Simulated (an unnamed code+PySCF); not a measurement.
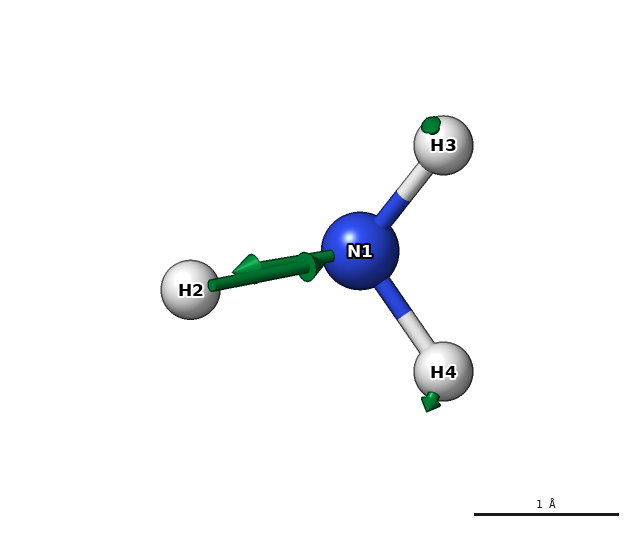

Source: calculation with the unnamed code+PySCF.

Arrows show the forces on the atoms, 0.2 Å of arrow for 1 eV/Å; forces under a tenth of the largest aren't drawn. Level of theory: R-PBE0/6-31G (unnamed code).

On which atom is the force largest, and how large is it?

On H2: 5.18 eV/Å.

List the force components in the frame of the picture (x right, y up, z towards the viewer), in eV/Å.

```tsv
atom	Fx	Fy	Fz
N1	−3.47	−0.59	2.37
H2	3.99	0.79	−3.20
H3	−0.26	0.42	0.55
H4	−0.26	−0.63	0.29
```
